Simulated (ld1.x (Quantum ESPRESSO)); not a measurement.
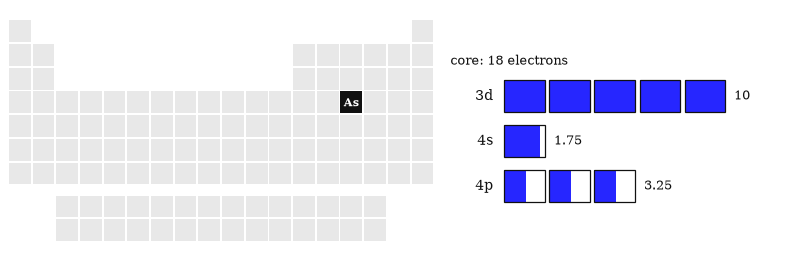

*Left, the place of arsenic in the periodic table; right, the valence shells of the reference configuration: a box for each of the 2l + 1 orbitals, shaded by the share of the shell that is filled, with the electron count at the right.*

## Pseudopotential generation for As

System: arsenic (As, Z = 33), core [Ar], reference valence 3d10 4s1.75 4p3.25, valence charge 15.
Method: PAW potential, PBE, scalar-relativistic, made with ld1.x (Quantum ESPRESSO) 7.5.

## Input
```
 &input
   title='As', zed=33., rel=1, dft='PBE', iswitch=3,
   config='[Ar] 3d10 4s1.75 4p3.25',
   nld=3, rlderiv=1.60, eminld=-5.0, emaxld=5.0, deld=0.02
 /
 &inputp
   pseudotype=3, lpaw=.true., tm=.true., lloc=-1, rcloc=0.95,
   nlcc=.true., new_core_ps=.true., rcore=0.75,
   which_augfun='PSQ', rmatch_augfun_nc=.true.,
   file_pseudopw='As.UPF', file_wfcaegen='ae.wfc', file_wfcncgen='nc.wfc', file_beta='beta', file_chi='chi', file_wfcusgen='us.wfc'
 /
6
4S  1  0   1.75   0.00  1.15  1.35  0.0
4S  1  0   0.00  -0.55  1.15  1.35  0.0
4P  2  1   3.25   0.00  1.25  1.45  0.0
4P  2  1   0.00   0.15  1.25  1.45  0.0
3D  3  2  10.00   0.00  0.65  0.75  0.0
3D  3  2   0.00  -0.70  0.65  0.75  0.0
 &test
   configts(1)='3d10 4s1.75 4p3.25'
 /
```

Hardware: 1 CPU thread, shared host.

Run as:
```bash
ld1.x < As.in > As.out
```

## Log
```
     Program LD1 v.7.5
     --------------------------- All-electron run ----------------------------

     As
     scalar relativistic calculation

     atomic number is 33.00
     dft =PBE   lsd =0 sic =0 latt =0  beta=0.20 tr2=1.0E-14
     Exchange-correlation= PBE
                           (   1   4   3   4   0   0   0)
     mesh =1209 r(mesh) =  99.83237 a.u. xmin = -7.00 dx = 0.01250
     1 Ry =  13.60569312 eV, c = 137.03599908

     n l     nl                  e(Ry)          e(Ha)          e(eV)
     1 0     1S 1( 2.00)      -861.4019      -430.7010    -11719.9706
     2 0     2S 1( 2.00)      -109.3062       -54.6531     -1487.1862
     2 1     2P 1( 6.00)       -95.8480       -47.9240     -1304.0784
     3 0     3S 1( 2.00)       -14.0192        -7.0096      -190.7406
     3 1     3P 1( 6.00)        -9.8570        -4.9285      -134.1108
     3 2     3D 1(10.00)        -3.0185        -1.5092       -41.0682
     4 0     4S 1( 1.75)        -1.0819        -0.5410       -14.7206
     4 1     4P 1( 3.25)        -0.3940        -0.1970        -5.3608

     final scf error:  4.4E-15 reached in  39 iterations

     Etot =   -4521.445418 Ry,   -2260.722709 Ha,  -61517.398832 eV

     Ekin =    4608.493486 Ry,    2304.246743 Ha,   62701.748126 eV
     Encl =  -10897.457882 Ry,   -5448.728941 Ha, -148267.467769 eV
     Eh   =    1934.704755 Ry,     967.352377 Ha,   26322.999177 eV
     Exc  =    -167.185776 Ry,     -83.592888 Ha,   -2274.678366 eV

     normalization and overlap integrals

     s(1S/1S) =  1.000000  <r> =   0.0455  <r2> =    0.0028  r(max) =   0.0296
     s(2S/2S) =  1.000000  <r> =   0.2028  <r2> =    0.0485  r(max) =   0.1701
     s(2P/2P) =  1.000000  <r> =   0.1772  <r2> =    0.0385  r(max) =   0.1358
     s(3S/3S) =  1.000000  <r> =   0.5983  <r2> =    0.4125  r(max) =   0.5239
     s(3P/3P) =  1.000000  <r> =   0.6171  <r2> =    0.4476  r(max) =   0.5239
     s(3D/3D) =  1.000000  <r> =   0.6779  <r2> =    0.5814  r(max) =   0.4740
     s(4S/4S) =  1.000000  <r> =   1.9335  <r2> =    4.3088  r(max) =   1.6136
     s(4P/4P) =  1.000000  <r> =   2.5357  <r2> =    7.6351  r(max) =   1.9709

     ------------------------ End of All-electron run ------------------------

     --------------------- Generating PAW atomic setup --------------------

      Generating local potential from pseudized AE potential:
      Matching radius rcloc =   0.9500

      Local pseudo, rcloc= 0.955 Estimated cut-off energy=    26.97 Ry

      Computing core charge for nlcc:

       r > 0.75 : true rho core
      Core charge pseudized with two Bessel functions
      Integrated core pseudo-charge :  10.60
      Wfc-us  4S rcutus= 1.355  Estimated cut-off energy=    22.53 Ry
      Wfc-us  4S rcutus= 1.355  Estimated cut-off energy=    23.12 Ry
      Wfc-us  4P rcutus= 1.460  Estimated cut-off energy=    33.01 Ry
      Wfc-us  4P rcutus= 1.460  Estimated cut-off energy=    33.62 Ry
      Wfc-us  3D rcutus= 0.743  Estimated cut-off energy=   207.34 Ry
      Wfc-us  3D rcutus= 0.743  Estimated cut-off energy=   218.42 Ry

     Required augmentation: PSQ   radius:    1.450000

     Q pseudized with Bessel functions
     Expected ecutrho=    1181.9695 due to l1=  2   l2=  2

     Estimated PAW energy = -356.258212 Ryd

     The PAW screened D coefficients
     0.75236     0.86371     0.00000     0.00000     0.00000     0.00000
     0.86371     0.99100     0.00000     0.00000     0.00000     0.00000
     0.00000     0.00000     0.36140     0.53418     0.00000     0.00000
     0.00000     0.00000     0.53418     0.78856     0.00000     0.00000
     0.00000     0.00000     0.00000     0.00000    -7.75805    -4.85546
     0.00000     0.00000     0.00000     0.00000    -4.85546    -3.02647

     The PAW descreened D coefficients (US)
     2.04672     2.26558     0.00000     0.00000     0.00000     0.00000
     2.26558     2.50762     0.00000     0.00000     0.00000     0.00000
     0.00000     0.00000     1.08157     1.52008     0.00000     0.00000
     0.00000     0.00000     1.52008     2.13573     0.00000     0.00000
     0.00000     0.00000     0.00000     0.00000    -1.02514     0.23415
     0.00000     0.00000     0.00000     0.00000     0.23415     0.42418

     ------------------- End of pseudopotential generation -------------------

     --------------------------- All-electron run ----------------------------

     As
     scalar relativistic calculation

     atomic number is 33.00
     dft = SLA  PW   PBX  PBC   lsd =0 sic =0 latt =0  beta=0.20 tr2=1.0E-14
     Exchange-correlation=  SLA  PW   PBX  PBC
                           (   1   4   3   4   0   0   0)
     mesh =1209 r(mesh) =  99.83237 a.u. xmin = -7.00 dx = 0.01250
     1 Ry =  13.60569312 eV, c = 137.03599908

     n l     nl                  e(Ry)          e(Ha)          e(eV)
     1 0     1S 1( 2.00)      -861.4019      -430.7010    -11719.9706
     2 0     2S 1( 2.00)      -109.3062       -54.6531     -1487.1862
     2 1     2P 1( 6.00)       -95.8480       -47.9240     -1304.0784
     3 0     3S 1( 2.00)       -14.0192        -7.0096      -190.7406
     3 1     3P 1( 6.00)        -9.8570        -4.9285      -134.1108
     3 2     3D 1(10.00)        -3.0185        -1.5092       -41.0682
     4 0     4S 1( 1.75)        -1.0819        -0.5410       -14.7206
     4 1     4P 1( 3.25)        -0.3940        -0.1970        -5.3608

     final scf error:  4.4E-15 reached in  39 iterations

     Etot =   -4521.445418 Ry,   -2260.722709 Ha,  -61517.398832 eV

     Ekin =    4608.493486 Ry,    2304.246743 Ha,   62701.748126 eV
     Encl =  -10897.457882 Ry,   -5448.728941 Ha, -148267.467769 eV
     Eh   =    1934.704755 Ry,     967.352377 Ha,   26322.999177 eV
     Exc  =    -167.185776 Ry,     -83.592888 Ha,   -2274.678366 eV

     normalization and overlap integrals

     s(1S/1S) =  1.000000  <r> =   0.0455  <r2> =    0.0028  r(max) =   0.0296
     s(2S/2S) =  1.000000  <r> =   0.2028  <r2> =    0.0485  r(max) =   0.1701
     s(2P/2P) =  1.000000  <r> =   0.1772  <r2> =    0.0385  r(max) =   0.1358
     s(3S/3S) =  1.000000  <r> =   0.5983  <r2> =    0.4125  r(max) =   0.5239
     s(3P/3P) =  1.000000  <r> =   0.6171  <r2> =    0.4476  r(max) =   0.5239
     s(3D/3D) =  1.000000  <r> =   0.6779  <r2> =    0.5814  r(max) =   0.4740
     s(4S/4S) =  1.000000  <r> =   1.9335  <r2> =    4.3088  r(max) =   1.6136
     s(4P/4P) =  1.000000  <r> =   2.5357  <r2> =    7.6351  r(max) =   1.9709

     ------------------------ End of All-electron run ------------------------

     Computing logarithmic derivative in   1.60362

       Warning: n=1, l=0 expected 0 nodes, found 1
       Setting wfc to zero for this iteration
       (This warning will only be printed once per wavefunction)

       Zero norm: self consistency problem; state:  2 (l=  0, j=0.0)
       Zero norm: self consistency problem; state:  2 (l=  0, j=0.0)

       Warning: n=2, l=1 expected 0 nodes, found 1
       Setting wfc to zero for this iteration
       (This warning will only be printed once per wavefunction)

       Zero norm: self consistency problem; state:  2 (l=  0, j=0.0)
       Zero norm: self consistency problem; state:  3 (l=  1, j=0.0)
       Zero norm: self consistency problem; state:  2 (l=  0, j=0.0)
       Zero norm: self consistency problem; state:  2 (l=  0, j=0.0)
       Zero norm: self consistency problem; state:  2 (l=  0, j=0.0)

       Warning: n=3, l=2 expected 0 nodes, found 1
       Setting wfc to zero for this iteration
       (This warning will only be printed once per wavefunction)

       Zero norm: self consistency problem; state:  2 (l=  0, j=0.0)
       Zero norm: self consistency problem; state:  3 (l=  1, j=0.0)
       Zero norm: self consistency problem; state:  2 (l=  0, j=0.0)
       Zero norm: self consistency problem; state:  1 (l=  2, j=0.0)
       Zero norm: self consistency problem; state:  2 (l=  0, j=0.0)
       Zero norm: self consistency problem; state:  3 (l=  1, j=0.0)
       Zero norm: self consistency problem; state:  2 (l=  0, j=0.0)
       Zero norm: self consistency problem; state:  1 (l=  2, j=0.0)
       Zero norm: self consistency problem; state:  2 (l=  0, j=0.0)
       Zero norm: self consistency problem; state:  2 (l=  0, j=0.0)
       Zero norm: self consistency problem; state:  2 (l=  0, j=0.0)
       Zero norm: self consistency problem; state:  3 (l=  1, j=0.0)
       Zero norm: self consistency problem; state:  2 (l=  0, j=0.0)
       Zero norm: self consistency problem; state:  2 (l=  0, j=0.0)
       Zero norm: self consistency problem; state:  2 (l=  0, j=0.0)
       Zero norm: self consistency problem; state:  1 (l=  2, j=0.0)
       Zero norm: self consistency problem; state:  2 (l=  0, j=0.0)
       Zero norm: self consistency problem; state:  2 (l=  0, j=0.0)
       Zero norm: self consistency problem; state:  3 (l=  1, j=0.0)
       Zero norm: self consistency problem; state:  2 (l=  0, j=0.0)
       Zero norm: self consistency problem; state:  2 (l=  0, j=0.0)
       Zero norm: self consistency problem; state:  2 (l=  0, j=0.0)
       Zero norm: self consistency problem; state:  2 (l=  0, j=0.0)
       Zero norm: self consistency problem; state:  2 (l=  0, j=0.0)
       Zero norm: self consistency problem; state:  3 (l=  1, j=0.0)

 %%%%%%%%%%%%%%%%%%%%%%%%%%%%%%%%%%%%%%%%%%%%%%%%%%%%%%%%%%%%%%%%%%%%%%%%%%%%%%
     Error in routine new_paw_hamiltonian (1):
     negative rho
 %%%%%%%%%%%%%%%%%%%%%%%%%%%%%%%%%%%%%%%%%%%%%%%%%%%%%%%%%%%%%%%%%%%%%%%%%%%%%%

     stopping ...
```

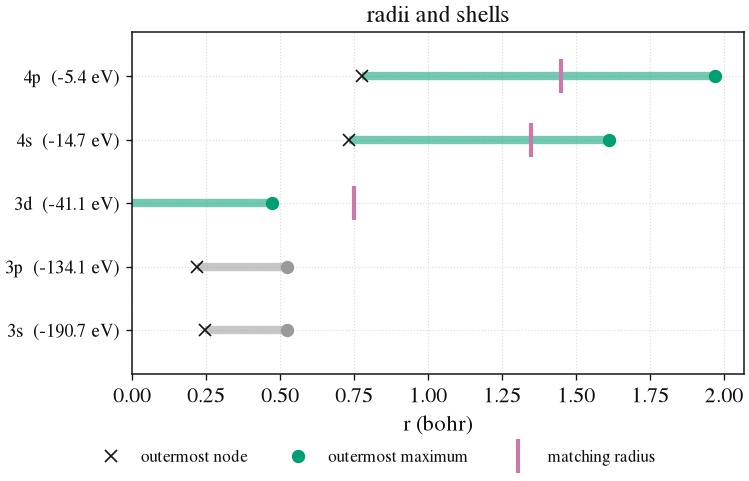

*Outer shells of the all-electron reference atom: each bar runs from the outermost node (or the nucleus) to the outermost maximum of u(r); the tick is the radius chosen for the pseudo-wave. Shells without a tick have no pseudo-wave of their own. Levels, nodes and maxima are from ld1.x, scalar-relativistic.*

- Radii against the shells: 3d: 0.75 bohr, outside the maximum; 4s: 1.35 bohr, between node and maximum; 4p: 1.45 bohr, between node and maximum.

## What the run reported

| quantity | value |
| --- | --- |
| outcome | ended with an error |
| wall time | 0.84 s |

## What went wrong

The generator stopped with the message “new_paw_hamiltonian: negative rho”. In words: the spherical valence density built from the smooth waves and the augmentation charge turned negative at some radius.
